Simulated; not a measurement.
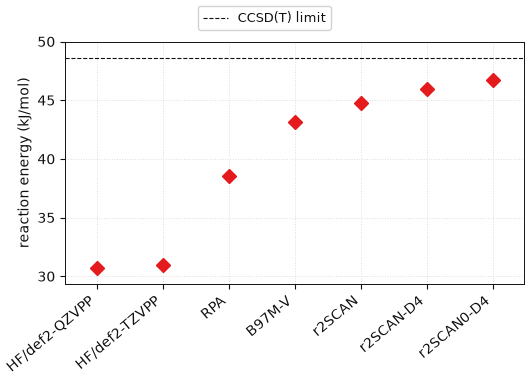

Electronic reaction energy of CH₈AlNSSi (CS[SiH2][AlH][NH2]) + InH₃O ([OH][InH2]) → CH₅InO (C[O][InH2]) + AlSiNH₆S ([NH2][AlH][SiH2]S) (SMILES in brackets) at several levels (functionals in def2-TZVPP unless a basis is named), isolated molecules at PBE0-D4 triple-zeta geometries, minima by their frequencies, no zero-point or thermal terms. The line is frozen-core CCSD(T) at the basis limit (MP2 extrapolated from triple and quadruple zeta, plus CCSD(T) less MP2 in a smaller set). RPA holds a correlation term that converges slowly with the basis, so part of the distance to the limit is basis error. No dispersion term is added to r2SCAN. Core potentials past Kr. The limit lies 4.6 kJ/mol from CCSD(T)/def2-TZVPP, so the line itself is uncertain by a part of that.

Which level comes closest to the line (CCSD(T) limit), and which misses most?

Answer. Closest r2SCAN0-D4 (46.7 kJ/mol), against 48.6 kJ/mol; farthest HF/def2-QZVPP (30.7 kJ/mol).

What range do the values span, the line included?

Answer. From 30.7 kJ/mol (HF/def2-QZVPP) to 48.6 kJ/mol (CCSD(T) limit).

Caveats: outer-core shells are correlated without core-valence functions, which makes the correlated values less sure; spin-orbit coupling is left out, and with In it can shift these values; one conformer of each flexible molecule.
